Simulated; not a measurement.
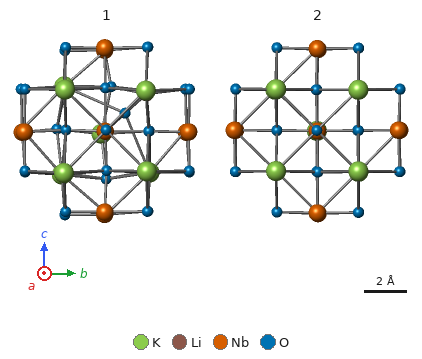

Two geometries of a defect cell of composition K₈LiNb₇O₂₄, drawn at one scale. One is the start of a relaxation, the other its converged end. A ball-and-stick model of the atoms within 5.0 Å of the atom that moves most (axes of the cell of the calculation (origin shifted)), seen along the a axis.

Level of theory: DFT, PBEsol, PAW, plane waves. Settings: plane-wave cutoff 420 eV; k-point mesh 1 × 1 × 1; mesh shifted by (0.25, 0.25, 0.25); collinear spin; atoms relaxed in a fixed cell; force threshold 0.03 eV/Å; at most 80 steps.

Which of the two is the end point?

Answer. Structure 1 is the relaxed one. The atoms of the start lie slightly off their symmetric places, so part of the fall in energy undoes that. After 21 accepted moves (23 points after the start) the energy has fallen by 5.090 eV per cell of the calculation. The largest force component goes from 5.9 to 0.021 eV/Å. The line search rejected the trial steps at points 12, 17 of the run. An O atom moves most: 1.28 Å along [1 2 2]. Largest moves by element: O 1.28 Å, Li 0.99 Å, K 0.29 Å, Nb 0.20 Å. The cell stays as it was. Among the contacts that change: K–O 2.808 → 4.294 Å, K–Li 3.992 → 3.078 Å, Li–O 2.823 → 1.919 Å, Li–O 2.825 → 1.950 Å. New bonds form, among them: Li–O (2.79 → 2.00 Å), Li–O (2.82 → 1.92 Å), Li–O (2.82 → 2.17 Å), Li–O (2.83 → 1.95 Å). Bonds break, among them: K–O (2.81 → 4.29 Å). Among the angles between lasting bonds that change: K–O–Nb 177.8° → 107.2°, K–O–K 179.0° → 134.6°, K–O–Nb 177.4° → 133.5°. The run took 24 s on 1 × NVIDIA GB200 with 8 threads of Arm Neoverse-V2, peak memory 1.7 GiB.

Limits of the set-up: the periodic images lie only 8.0 Å apart, so the values are limited by the cell's size.
